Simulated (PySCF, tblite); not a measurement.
# C2H11AsO2Si3: geometry, infrared bands and NMR shifts

Wanted: the infrared bands and NMR shifts of C2H11AsO2Si3 (`O=CO[SiH2][As]([SiH3])C[SiH3]`), by calculation.

Programs: tblite 0.8.0 and PySCF 2.14.0, with density-fitted response routines of our own. Each step states its level of theory. These are calculated values for one molecule in the gas phase, unless marked as measured. Atoms are numbered from 0 throughout.

### 1 The starting structure

19 atoms, charge 0, multiplicity 1; geometry from: force field or distance geometry start.

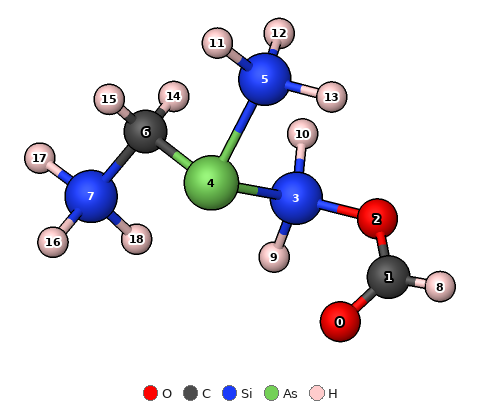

The starting geometry (oxygen red, carbon dark grey, silicon blue, arsenic green, hydrogen pink), atoms numbered; sticks join atoms by distance.

### 2 Geometry optimisation with GFN2-xTB

The job: settings as JSON, then the geometry in Å.

```
{"job": {"kind": "relax", "xc": "GFN2-xTB", "basis": "xTB"}, "charge": 0, "multiplicity": 1}
O      3.359500    -0.680400     1.049500
C      3.590700    -0.009700    -0.002800
O      2.646800     0.139300    -0.993200
Si     1.031400    -0.528400    -0.907300
As    -0.083300     0.357700     0.945400
Si    -0.184600     2.463300    -0.041200
C     -1.878500    -0.138600     0.285100
Si    -2.241300    -1.907700     0.759900
H      4.573200     0.438800    -0.114400
H      1.118500    -1.997300    -0.750100
H      0.292400    -0.215700    -2.131400
H     -1.094300     3.315600     0.738300
H     -0.679800     2.349100    -1.408300
H      1.170500     3.055100    -0.052900
H     -1.955000    -0.016900    -0.810200
H     -2.636100     0.515200     0.782700
H     -2.155100    -2.059300     2.218600
H     -3.606100    -2.266000     0.310600
H     -1.278700    -2.804900     0.114000
```

On the command line:

```bash
OMP_NUM_THREADS=1 python probes_run.py task.json out
```

One launch serves the whole session: the jobs run in the order shown.

What it wrote:

```text
step      E/eV     max force
  0    -697.02145    4.814
  1    -697.23210    4.930
  2    -697.38518    1.035
  3    -697.42898    0.802
  4    -697.54441    0.742
  5    -697.57976    0.655
  6    -697.62879    0.440
  7    -697.64347    0.346
  8    -697.66878    0.457
  9    -697.68444    0.353
 10    -697.69198    0.237
 11    -697.69582    0.171
 12    -697.69889    0.187
 13    -697.70215    0.205
 14    -697.70593    0.190
 15    -697.70910    0.144
 16    -697.71166    0.166
 17    -697.71413    0.170
 18    -697.71711    0.140
 19    -697.72125    0.170
 20    -697.72691    0.187
 21    -697.73312    0.247
 22    -697.73831    0.209
 23    -697.74148    0.122
 24    -697.74287    0.088
 25    -697.74396    0.096
 26    -697.74514    0.111
 27    -697.74645    0.099
 28    -697.74790    0.133
 29    -697.74951    0.129
 30    -697.75130    0.153
 31    -697.75331    0.150
 32    -697.75529    0.124
 33    -697.75713    0.150
 34    -697.75880    0.197
 35    -697.76073    0.141
 36    -697.76300    0.121
 37    -697.76543    0.115
 38    -697.76730    0.115
 39    -697.76918    0.097
 40    -697.77092    0.104
 41    -697.77234    0.280
 42    -697.77447    0.132
 43    -697.77721    0.155
 44    -697.78328    0.214
 45    -697.78648    0.229
 46    -697.79094    0.279
 47    -697.79362    0.122
 48    -697.79416    0.658
 49    -697.79826    0.175
 50    -697.80048    0.152
 51    -697.80618    0.207
 52    -697.80948    0.350
 53    -697.81519    0.416
 54    -697.82191    0.209
 55    -697.82537    0.413
 56    -697.82845    0.320
 57    -697.83176    0.175
 58    -697.83739    0.367
 59    -697.84346    0.362
 60    -697.84798    0.234
 61    -697.85263    0.182
 62    -697.85570    0.172
 63    -697.85691    0.399
 64    -697.86021    0.151
 65    -697.86197    0.115
 66    -697.86393    0.061
 67    -697.86477    0.081
 68    -697.86613    0.114
 69    -697.86707    0.105
 70    -697.86796    0.070
 71    -697.86877    0.070
 72    -697.86968    0.063
 73    -697.87031    0.054
 74    -697.87065    0.040
 75    -697.87086    0.034
 76    -697.87108    0.036
 77    -697.87135    0.044
 78    -697.87163    0.045
 79    -697.87185    0.030
 80    -697.87199    0.024
 81    -697.87211    0.025
 82    -697.87224    0.026
 83    -697.87237    0.029
 84    -697.87249    0.027
 85    -697.87260    0.021
 86    -697.87270    0.023
 87    -697.87279    0.020
 88    -697.87284    0.021
 89    -697.87288    0.031
 90    -697.87291    0.038
 91    -697.87298    0.043
 92    -697.87309    0.040
 93    -697.87321    0.030
 94    -697.87328    0.017
 95    -697.87331    0.013
 96    -697.87334    0.015
 97    -697.87339    0.024
 98    -697.87349    0.031
 99    -697.87361    0.028
100    -697.87370    0.019
101    -697.87375    0.015
102    -697.87377    0.013
103    -697.87379    0.016
104    -697.87383    0.018
105    -697.87389    0.028
106    -697.87396    0.032
107    -697.87404    0.029
108    -697.87413    0.035
109    -697.87420    0.023
110    -697.87424    0.015
111    -697.87427    0.012
112    -697.87431    0.012
113    -697.87435    0.022
114    -697.87441    0.021
115    -697.87445    0.014
116    -697.87447    0.009
```

Hardware: 1 thread of Arm Neoverse N1, shared host.

Along the way: (not every step is listed)

| step | energy from step 0 (eV) | largest force (eV/Å) |
| --- | --- | --- |
| 0 | 0.0000 | 4.8144 |
| 1 | -0.2106 | 4.9302 |
| 2 | -0.3637 | 1.0345 |
| 3 | -0.4075 | 0.8020 |
| 4 | -0.5230 | 0.7422 |
| 5 | -0.5583 | 0.6553 |
| 6 | -0.6073 | 0.4396 |
| 7 | -0.6220 | 0.3460 |
| 8 | -0.6473 | 0.4573 |
| 18 | -0.6957 | 0.1404 |
| 28 | -0.7264 | 0.1332 |
| 38 | -0.7459 | 0.1150 |
| 48 | -0.7727 | 0.6579 |
| 58 | -0.8159 | 0.3675 |
| 68 | -0.8447 | 0.1136 |
| 78 | -0.8502 | 0.0446 |
| 88 | -0.8514 | 0.0208 |
| 98 | -0.8520 | 0.0314 |
| 108 | -0.8527 | 0.0348 |
| 111 | -0.8528 | 0.0122 |
| 112 | -0.8529 | 0.0124 |
| 113 | -0.8529 | 0.0220 |
| 114 | -0.8530 | 0.0211 |
| 115 | -0.8530 | 0.0140 |
| 116 | -0.8530 | 0.0088 |

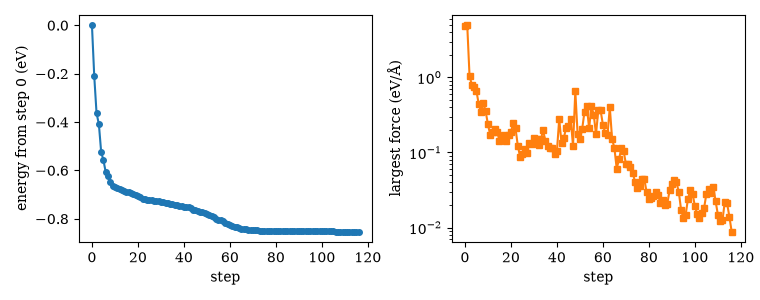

Energy and largest force along the relaxation.

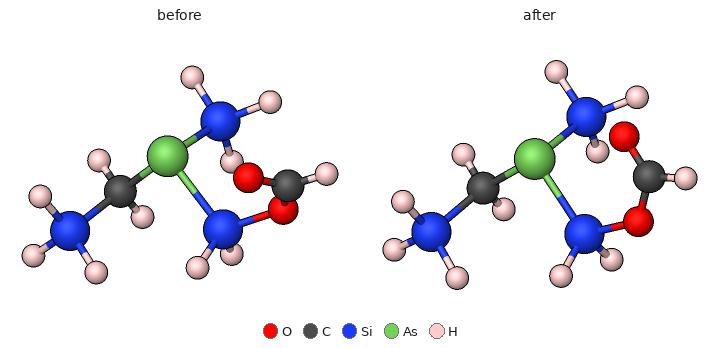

Before and after, at one scale.

Distances of close pairs at the start and the end, largest changes first:

```
   bond  before (Å)  after (Å)  change (Å)
  C1–O2       1.376      1.290      -0.087
  O0–C1       1.269      1.202      -0.068
 O2–Si3       1.750      1.696      -0.054
Si3–As4       2.337      2.295      -0.042
 C6–Si7       1.867      1.896      +0.029
 As4–C6       1.976      2.002      +0.026
 C6–H15       1.118      1.094      -0.024
  C1–H8       1.086      1.107      +0.021
```

The final coordinates are the input of the step that follows.

### 3 Infrared spectrum with GFN2-xTB

The job: settings as JSON, then the geometry in Å.

```
{"job": {"kind": "ir", "xc": "GFN2-xTB", "basis": "xTB"}, "charge": 0, "multiplicity": 1}
O      2.833560     0.777327     0.937582
C      3.334784     0.241308    -0.013831
O      2.721020    -0.436446    -0.923257
Si     1.056104    -0.762182    -0.925495
As     0.042261     0.233434     0.876963
Si    -0.023748     2.420750     0.066514
C     -1.846383    -0.184941     0.361338
Si    -2.329619    -1.984220     0.714247
H      4.424448     0.289788    -0.204271
H      1.125040    -2.231125    -0.898650
H      0.783855    -0.359924    -2.316294
H     -0.897677     3.218935     0.944576
H     -0.627114     2.497786    -1.281061
H      1.279279     3.083380    -0.005261
H     -2.014281     0.054420    -0.691510
H     -2.496828     0.475643     0.941403
H     -2.145608    -2.258332     2.144577
H     -3.738852    -2.183104     0.354761
H     -1.490043    -2.883246    -0.089794
```

What it wrote:

```text
mode    cm-1     km/mol
  1      41.4      0.08
  2      54.1      0.69
  3      62.9      0.52
  4      73.6      0.48
  5      94.0      0.46
  6     100.8      0.26
  7     104.9      1.18
  8     136.5      2.23
  9     158.6      3.49
 10     180.6      6.19
 11     223.8     17.10
 12     226.9     10.09
 13     349.8      1.97
 14     381.8      7.38
 15     408.1     34.36
 16     453.1     16.73
 17     460.1      8.78
 18     474.6     16.75
 19     494.7     33.07
 20     603.7     60.05
 21     616.9    149.73
 22     647.0     27.03
 23     693.1     80.10
 24     701.4     79.56
 25     747.1    347.65
 26     760.8    130.79
 27     774.3    741.35
 28     779.8    527.74
 29     784.0     83.62
 30     790.8    103.14
 31     796.8     46.43
 32     809.0    284.54
 33     817.5    284.33
 34     946.9      5.13
 35    1014.6     16.71
 36    1106.7     27.76
 37    1251.3    265.15
 38    1369.2     11.49
 39    1442.4      4.49
 40    1745.6    372.13
 41    2120.5    175.28
 42    2153.5    391.08
 43    2167.0    366.87
 44    2183.1     88.14
 45    2209.2    331.04
 46    2222.3    305.11
 47    2227.4    404.34
 48    2251.5    306.40
 49    2783.9    144.61
 50    2921.5     48.70
 51    2935.1     27.22
```

Which atoms move in the most intense modes:

```csv
cm⁻¹,km/mol,atoms
747,347.6,"O2 20 %, C1 15 %, O0 14 %, H9 11 %"
774,741.4,"H16 32 %, H17 18 %, H13 10 %, H11 10 %"
780,527.7,"H16 21 %, H17 13 %, C6 12 %, Si7 12 %"
1746,372.1,"C1 61 %, O0 37 %"
2154,391.1,"H10 65 %, H9 16 %"
2167,366.9,"H11 84 %, H10 13 %"
2209,331.0,H18 85 %
2227,404.3,H17 94 %
```

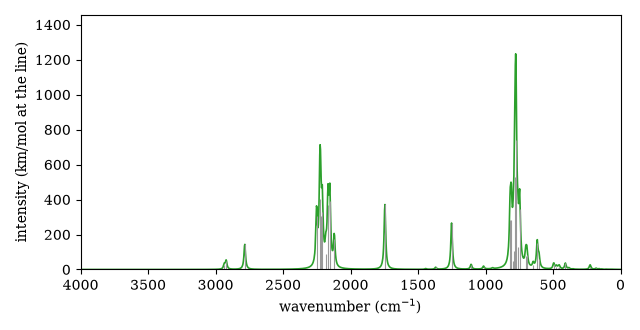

The infrared spectrum from these modes, unscaled. Lines are broadened to a width of 14 cm⁻¹ (Lorentzian).

### 4 Nuclear shieldings: PBE0/pcSseg-1

The job, as its differences from that of step 3:

```diff
@@ -1,2 +1,2 @@
-{"job": {"kind": "ir", "xc": "GFN2-xTB", "basis": "xTB"}, "charge": 0, "multiplicity": 1}
+{"job": {"kind": "nmr", "xc": "PBE0", "basis": "pcSseg-1"}, "charge": 0, "multiplicity": 1}
 O      2.833560     0.777327     0.937582
```

Level: GIAO PBE0/pcSseg-1 NMR shielding, non-relativistic, gas phase.

What it wrote:

```text
coarse grid: 74480 points
cycle   1  E = -3336.3152823722  dE = -3.878e-03  |g| = 1.138e+00  |ddm| = 4.089e+00
cycle   2  E = -3336.0107112351  dE =  3.046e-01  |g| = 1.638e+00  |ddm| = 1.602e+00
cycle   3  E = -3336.4615242604  dE = -4.508e-01  |g| = 3.887e-01  |ddm| = 1.223e+00
cycle   4  E = -3336.4845302317  dE = -2.301e-02  |g| = 1.447e-01  |ddm| = 2.898e-01
cycle   5  E = -3336.4880658168  dE = -3.536e-03  |g| = 2.992e-02  |ddm| = 1.039e-01
cycle   6  E = -3336.4881973854  dE = -1.316e-04  |g| = 5.618e-03  |ddm| = 2.089e-02
cycle   7  E = -3336.4882014771  dE = -4.092e-06  |g| = 2.324e-03  |ddm| = 7.013e-03
final grid: 152776 points
cycle   8  E = -3336.4881742385  dE =  2.275e-06  |g| = 3.824e-03  |ddm| = 6.717e-03
cycle   9  E = -3336.4881673658  dE =  6.873e-06  |g| = 6.540e-03  |ddm| = 9.812e-03
cycle  10  E = -3336.4881780458  dE = -1.068e-05  |g| = 6.997e-04  |ddm| = 5.908e-03
cycle  11  E = -3336.4881781405  dE = -9.474e-08  |g| = 7.074e-05  |ddm| = 4.813e-04
cycle  12  E = -3336.4881781416  dE = -1.088e-09  |g| = 1.499e-05  |ddm| = 9.255e-05
cycle  13  E = -3336.4881781417  dE = -4.184e-11  |g| = 3.995e-06  |ddm| = 1.722e-05
converged SCF energy = -3336.4881781417

GIAO shielding tensors (ppm)
atom      isotropic    diamagn.    paramagn.     s11        s22        s33       span
  0 O     -114.860     407.119    -521.979   -400.516   -194.942    250.878    651.395
  1 C       20.354     244.356    -224.003    -75.395     56.737     79.719    155.114
  2 O      138.978     401.539    -262.561      5.432    175.701    235.801    230.369
  3 Si     349.587     882.030    -532.443    303.991    345.539    399.230     95.238
  4 As    1845.944    2881.545   -1035.601   1638.603   1707.653   2191.576    552.973
  5 Si     413.208     881.048    -467.840    364.275    396.200    479.149    114.874
  6 C      191.393     254.753     -63.360    183.177    189.555    201.448     18.271
  7 Si     420.331     879.505    -459.174    391.465    403.849    465.678     74.213
  8 H       23.640      23.888      -0.248     18.680     22.843     29.397     10.716
  9 H       26.003      30.831      -4.828     21.051     25.561     31.396     10.345
 10 H       26.137      30.931      -4.794     22.357     24.826     31.227      8.870
 11 H       27.405      29.611      -2.206     23.439     24.930     33.845     10.406
 12 H       27.505      30.033      -2.528     23.794     25.338     33.381      9.587
 13 H       27.469      29.612      -2.143     22.862     25.870     33.675     10.813
 14 H       31.142      33.332      -2.191     24.421     30.262     38.743     14.322
 15 H       31.422      31.869      -0.447     24.531     29.790     39.946     15.415
 16 H       27.686      29.060      -1.374     23.935     26.076     33.047      9.112
 17 H       27.546      28.109      -0.563     23.571     24.854     34.212     10.641
 18 H       27.879      29.449      -1.570     23.126     27.789     32.723      9.597
```

It took 2.2 min on 1 thread of Arm Neoverse N1, shared host; peak memory 1.2 GiB.

Shifts follow as δ = σ(reference) − σ, with reference shieldings (ppm) from runs at the same level and on the same kind of geometry: 1H TMS 31.72, 13C TMS 186.9, 29Si TMS 349.2, 17O H2O 336.1, 75As AsH3 1989. The references are single molecules in the gas phase, so shifts against H2O, NH3, PH3, H3PO4 or CFCl3 are not on the usual liquid scales and can be off by tens of ppm. Shifts against hydride references such as AlH4− lie on their own scale. Atoms listed in one row are averaged.

```
        atoms                                 environment  σ (ppm)  δ (ppm)
           C1                             carbonyl carbon     20.4    166.6
           C6                 sp3 CH2 bonded to As and Si    191.4     -4.5
           H8               hydrogen on a carbonyl carbon    23.64     8.08
      H9, H10       hydrogen on a silicon bonded to As, O    26.07     5.65
H11, H12, H13          hydrogen on a silicon bonded to As    27.46     4.26
H16, H17, H18           hydrogen on a silicon bonded to C    27.70     4.01
     H14, H15  hydrogen on an sp3 CH2 bonded to As and Si    31.28     0.43
           O0                             carbonyl oxygen   -114.9    450.9
           O2                      oxygen bonded to C, Si    139.0    197.1
          Si3                silicon bonded to As, O, 2 H    349.6     -0.4
          Si5                   silicon bonded to As, 3 H    413.2    -64.0
          Si7                    silicon bonded to C, 3 H    420.3    -71.2
          As4                   arsenic bonded to C, 2 Si     1846      143
```

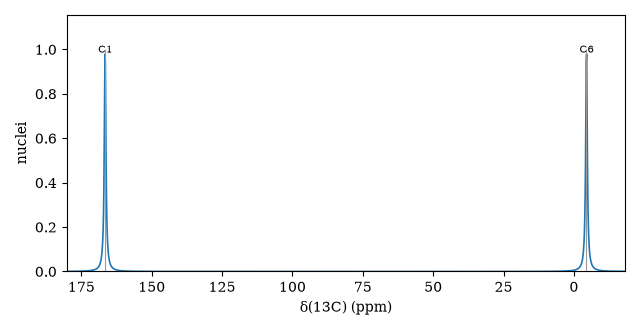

13C lines at the computed shifts, without couplings. Lines are broadened to a width of 0.68 ppm (Lorentzian).

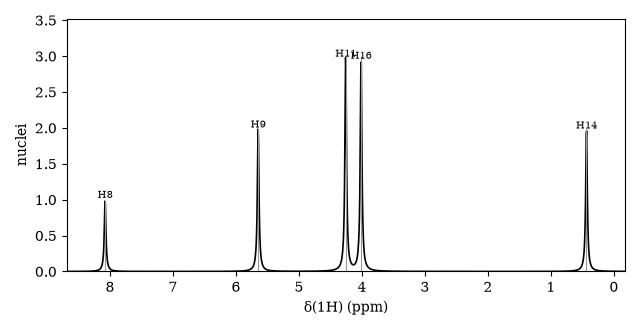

1H lines at the computed shifts, without couplings. Lines are broadened to a width of 0.03 ppm (Lorentzian).

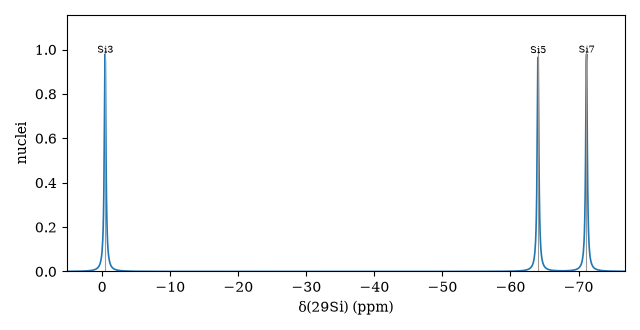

29Si lines at the computed shifts, without couplings. Lines are broadened to a width of 0.28 ppm (Lorentzian).

The run also stored atomic charges by several schemes (e):

```
atoms  Mulliken    IAO  Hirshfeld  ESP fit
   O0     -0.42  -0.46      -0.24    -0.53
   C1      0.45   0.41       0.18     0.65
   O2     -0.55  -0.55      -0.18    -0.51
  Si3      0.75   0.73       0.33     0.66
  As4     -0.41   0.06       0.06    -0.16
  Si5      0.42   0.38       0.23     0.43
   C6     -0.69  -0.73      -0.21    -0.40
  Si7      0.53   0.60       0.30     0.40
```

IAO charges:

O0 -0.46; C1 0.41; O2 -0.55; Si3 0.73; As4 0.06; Si5 0.38; C6 -0.73; Si7 0.60; H8 0.13; H9 -0.11; H10 -0.12; H11 -0.10; H12 -0.12; H13 -0.09; H14 0.15; H15 0.16; H16 -0.11; H17 -0.11; H18 -0.12

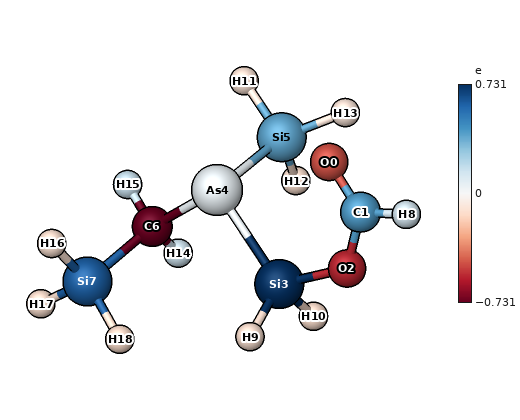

IAO charges, as colours on the atoms.

Mayer bond orders: O0–C1 1.91, C1–O2 1.17, O2–Si3 0.76, Si3–As4 0.95, As4–Si5 0.88, As4–C6 0.97, C6–Si7 0.89.

The fields below are evaluated on a grid from the run's orbitals.

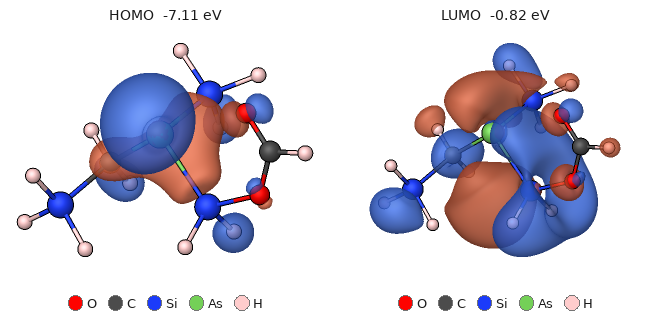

Frontier orbitals at PBE0/pcSseg-1; each surface holds 70 % of the orbital's density, blue and red mark the sign.

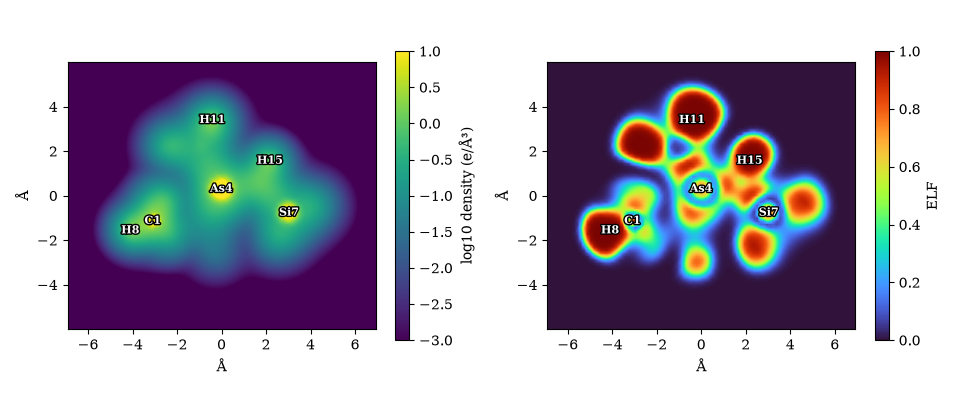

Density (left) and ELF (right) in a plane through or near 6 of the atoms.

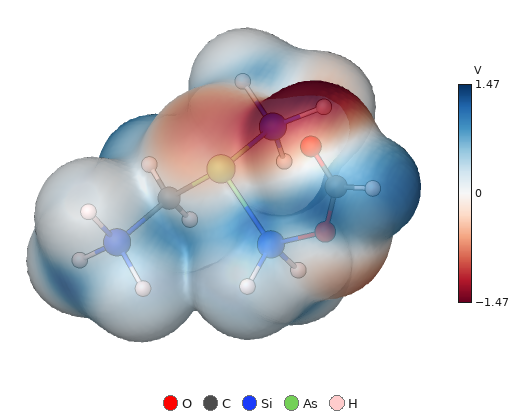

The potential that a unit positive charge feels on the 0.002 e/bohr³ surface, from -1.47 V near O0 to 1.40 V near H10.

### 5 Outcome

| quantity | value |
| --- | --- |
| strongest single infrared mode (GFN2-xTB) | 774 cm⁻¹, 741 km/mol |
| zero-point energy (GFN2-xTB) | 71.3 kcal/mol |
| 13C shifts against TMS (PBE0/pcSseg-1) | 166.6, -4.5 ppm |
| 1H shifts against TMS (PBE0/pcSseg-1, means over atoms taken as alike) | 8.08, 5.65, 4.26, 4.01, 0.43 ppm |
| 17O shifts against H2O (PBE0/pcSseg-1) | 450.9, 197.1 ppm |
| 29Si shifts against TMS (PBE0/pcSseg-1) | -0.4, -64.0, -71.2 ppm |
| 75As shifts against AsH3 (PBE0/pcSseg-1) | 143 ppm |
| surface potential, least and greatest | -1.47 V and 1.40 V |

What this shows: Relaxing lowered the energy by 0.853 eV in 116 steps; the close pair that moved most is C1–O2, from 1.376 to 1.290 Å. No mode is imaginary among the 51: a minimum at this level. The strongest single mode, at 774 cm⁻¹, is spread over many atoms; the largest shares are those of H16, H17. Unscaled tight-binding wavenumbers are off by several per cent, some by more. Its intensities can rank the bands wrongly. At PBE0/pcSseg-1: The largest span, 651 ppm, is at O0, where the paramagnetic term is -522 ppm. By nearest atom (PBE0/pcSseg-1), the HOMO sits on As4 59 %; Si5 6 % and the LUMO on Si3 22 %; As4 12 %. Spin-orbit coupling is left out, which matters for shieldings and couplings at and beside the heavy atoms.
